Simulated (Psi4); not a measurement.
**C2H6AlCl (SMILES [CH3][Al]([CH3])[Cl]) at B3LYP/cc-pVDZ**

What is the vertical ionisation energy of C2H6AlCl at B3LYP/cc-pVDZ? 

The results are computed with Psi4 1.11.

2 further runs of the same task are left out: 2 set aside as unsound or not needed.

### Step 1. Starting point

C2H6AlCl: 10 atoms, total charge 0, spin state singlet. As SMILES, `[CH3][Al]([CH3])[Cl]`. The coordinates come from a PBE0-D4/def2-TZVP relaxation.

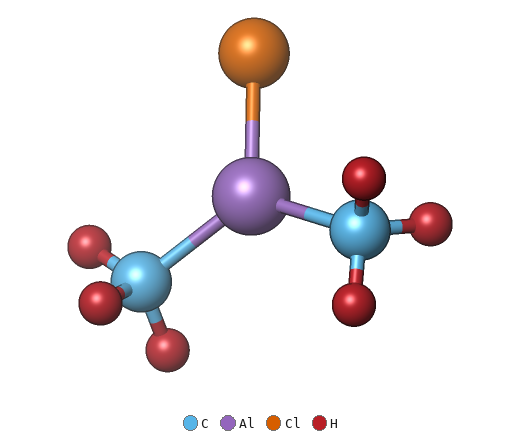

The structure, seen from a chosen angle (carbon blue, aluminium purple, chlorine orange, hydrogen red).

### Step 2. A single-point energy at B3LYP/cc-pVDZ

Input file calc.py:

```python
import psi4

psi4.set_memory(1600000000)
psi4.set_num_threads(1)
psi4.set_output_file('c2h6alcl.out', False)

molecule = psi4.geometry("""
0 1
C     -0.97831121     2.56662602    -1.86931708
Al    -0.47677790    -0.84395169    -0.60924770
C      1.40255473    -1.76160269     2.40656622
Cl    -2.10194237    -3.85163979    -2.67471836
H     -2.11913888     2.61500301    -3.58726710
H     -1.90900133     3.74430334    -0.44484153
H      0.83866045     3.46878127    -2.27900971
H      0.19350796    -2.78016507     3.74033492
H      2.18962566    -0.11961966     3.38034209
H      2.96101186    -3.03773475     1.93734722
units au
symmetry c1
no_reorient
no_com
""")

options = {'basis': 'cc-pVDZ', 'reference': 'rks', 'puream': True, 'e_convergence': 1e-09, 'd_convergence': 1e-08, 'scf_type': 'pk', 'dft_radial_points': 99, 'dft_spherical_points': 590}
psi4.set_options(options)

result = psi4.energy("b3lyp", molecule=molecule)
print('E =', round(result, 9))
```

On the command line:

```bash
$ python calc.py
```

c2h6alcl.out:

```text
[...]
  Running in c1 symmetry.
[...]
  Nuclear repulsion =  189.762243346640474
[...]
  Multiplicity = 1
[...]
  Nalpha       = 24
  Nbeta        = 24
[...]
    Number of basis functions: 94
[...]
   @RKS iter   1:  -782.04853764915367   -1.85969e-01   1.06151e-02 ADIIS/DIIS
[...]
   @RKS iter  11:  -782.57692405561272   -3.29692e-12   3.11432e-09 DIIS
[...]
    Orbital Energies [Eh]
    ---------------------
    Doubly Occupied:
       1A   -101.510357     2A    -56.065921     3A    -10.164480
       4A    -10.163984     5A     -9.430506     6A     -7.188890
       7A     -7.185746     8A     -7.184640     9A     -4.150255
      10A     -2.707244    11A     -2.702639    12A     -2.698631
      13A     -0.794786    14A     -0.688526    15A     -0.680151
      16A     -0.411085    17A     -0.402201    18A     -0.401449
      19A     -0.395931    20A     -0.394551    21A     -0.324919
      22A     -0.320066    23A     -0.317938    24A     -0.277207
[...]
  @RKS Final Energy:  -782.57692405561272
   => Energetics <=
    Nuclear Repulsion Energy =            189.7622433466404743
    One-Electron Energy =               -1456.9872068699953616
    Two-Electron Energy =                 533.1158680205079463
    DFT Exchange-Correlation Energy =     -48.4678285527656669
    Empirical Dispersion Energy =           0.0000000000000000
    VV10 Nonlocal Energy =                  0.0000000000000000
    Total Energy =                       -782.5769240556127215
[...]
 Multipole Moments:
 ------------------------------------------------------------------------------------
     Multipole            Electronic (a.u.)      Nuclear  (a.u.)        Total (a.u.)
 ------------------------------------------------------------------------------------
 L = 1.  Multiply by 2.5417464519 to convert [e a0] to [Debye]
 Dipole X            :         37.5720672          -37.2310062            0.3410610
 Dipole Y            :         68.3542604          -67.7285403            0.6257201
 Dipole Z            :         47.8538775          -47.4200315            0.4338460
 Magnitude           :                                                    0.8343085
[...]
```

Standard output:

```text
E = -782.576924056
```

Run time: 33 s. Hardware: 1 thread of Intel Xeon 6975P-C (Granite Rapids), shared host; peak memory 0.9 GiB.

### Step 3. The doublet cation: energy and gradient at UB3LYP/cc-pVDZ

Input file c2h6alcl.dat:

```
memory 1600 MB

molecule molecule1 {
  1 2
  C
  Al 1 1.942257
  C 2 1.942095 1 125.76271
  Cl 2 2.113632 3 116.42394 1 179.96366
  H 1 1.091591 2 112.53704 3 -179.35155
  H 1 1.095057 5 108.13202 2 -122.62505
  H 1 1.095169 5 108.08672 6 -114.85132
  H 3 1.09454 2 110.7133 1 121.13043
  H 3 1.0927 8 108.07705 2 123.72043
  H 3 1.094446 9 108.08443 8 -114.81292
  symmetry c1
  no_reorient
  no_com
}

set {
  reference            uks
  puream               true
  e_convergence        1e-09
  d_convergence        1e-08
  scf_type             pk
  dft_radial_points    99
  dft_spherical_points 590
  maxiter              100
}

result, w = gradient('b3lyp/cc-pVDZ', return_wfn=True)
oeprop(w, 'WIBERG_LOWDIN_INDICES', 'LOWDIN_CHARGES', 'MAYER_INDICES', title='B3LYP')
print_variables()
```

On the command line:

```bash
$ psi4 c2h6alcl.dat c2h6alcl.out -n 1
```

c2h6alcl.out:

```text
[...]
  Running in c1 symmetry.
[...]
  Nuclear repulsion =  189.762250281819917
[...]
  Multiplicity = 2
[...]
  Nalpha       = 24
  Nbeta        = 23
[...]
    Number of basis functions: 94
[...]
   @UKS iter   1:  -781.63366676724320    2.28902e-01   1.04550e-02 DIIS/ADIIS
[...]
   @UKS iter  15:  -782.21856100588161   -3.97904e-12   2.57439e-09 DIIS
[...]
   @S^2 Observed:                7.580432490E-01
[...]
  @UKS Final Energy:  -782.21856100588161
   => Energetics <=
    Nuclear Repulsion Energy =            189.7622502818199166
    One-Electron Energy =               -1445.9869813730808801
    Two-Electron Energy =                 522.1953059988375117
    DFT Exchange-Correlation Energy =     -48.1891359134581521
    Empirical Dispersion Energy =           0.0000000000000000
    VV10 Nonlocal Energy =                  0.0000000000000000
    Total Energy =                       -782.2185610058816110
[...]
 Multipole Moments:
 ------------------------------------------------------------------------------------
     Multipole            Electronic (a.u.)      Nuclear  (a.u.)        Total (a.u.)
 ------------------------------------------------------------------------------------
 L = 1.  Multiply by 2.5417464519 to convert [e a0] to [Debye]
 Dipole X            :         -0.0008394            0.0012788            0.0004394
 Dipole Y            :          7.0579458           -8.7449608           -1.6870150
 Dipole Z            :          3.6288606           -4.5004379           -0.8715773
 Magnitude           :                                                    1.8988593
[...]
  -Total Gradient:
     Atom            X                  Y                   Z
    ------   -----------------  -----------------  -----------------
       1        0.000031344838     0.005195486742     0.037943299869
       2        0.000013928847    -0.020653340981    -0.010829616770
       3       -0.000058292044     0.033420906033    -0.019043523349
       4        0.000000770776     0.001089846130     0.000638486249
       5       -0.000147347626    -0.011005291906    -0.007772520139
       6       -0.008615914029     0.004801926998    -0.006652084977
       7        0.008720282734     0.004604400374    -0.006708077350
       8       -0.009674842636    -0.009194572496     0.000717174347
       9       -0.000000248299     0.000923924640     0.011019545667
      10        0.009730325585    -0.009184622238     0.000690300406
[...]
```

It took 63 s on 1 thread of Intel Xeon 6975P-C (Granite Rapids), shared host; peak memory 0.9 GiB.

### Step 4. Outcome

Level: B3LYP/cc-pVDZ.

| quantity | value |
| --- | --- |
| singlet C2H6AlCl: total energy | -782.57692 Eh |
| singlet C2H6AlCl: dipole moment | 2.12 D |
| singlet C2H6AlCl: HOMO energy | -7.54 eV |
| singlet C2H6AlCl: LUMO energy | -0.78 eV |
| singlet C2H6AlCl: HOMO–LUMO gap | 6.76 eV |
| doublet cation: total energy | -782.21856 Eh |
| doublet cation: HOMO energy (highest over α and β) | -14.06 eV |
| doublet cation: LUMO energy (lowest over α and β) | -11.96 eV |
| doublet cation: ⟨S²⟩ | 0.758 |
| doublet cation: largest force on an atom | 1.978 eV/Å |
| vertical ionisation energy (to the doublet cation) | 9.752 eV |

**Reading.** Removing an electron at fixed nuclei costs 9.75 eV (941 kJ/mol). −ε(HOMO) before ionisation, 7.54 eV, is 2.21 eV below this ionisation energy.
